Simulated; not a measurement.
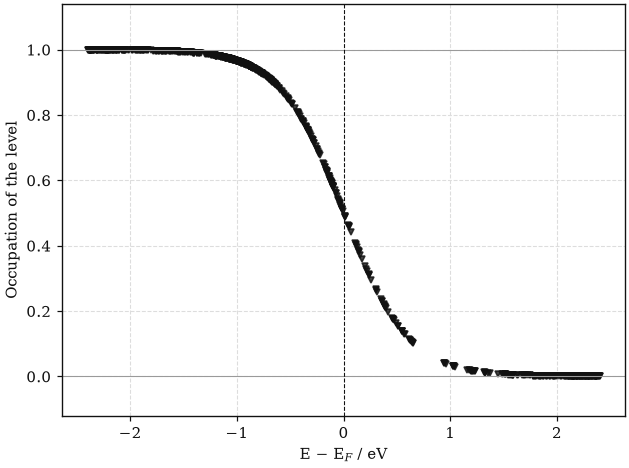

Occupations of the one-electron levels of the k mesh against their energy, from a run on CmSe₂, space group P-3m1, 3 atoms in the cell, with the program.

**Name the smearing function and its width.**

Fermi-Dirac smearing with a width of 0.3 eV. The occupations stay between 0 and 1 and have long exponential tails; the slope at the Fermi level is 1/(4 × width).

**Is that width safe?**

It is wide: energies, forces and moments pick up smearing errors, and small gaps get partly filled, so it should be reduced or extrapolated to zero width.

Run time: the run behind this (3 atoms in its input) needed 37 s of wall time on 2 threads of Arm Neoverse V1, with a peak memory of 0.6 GiB. The host was shared with other jobs. The program was a development build.
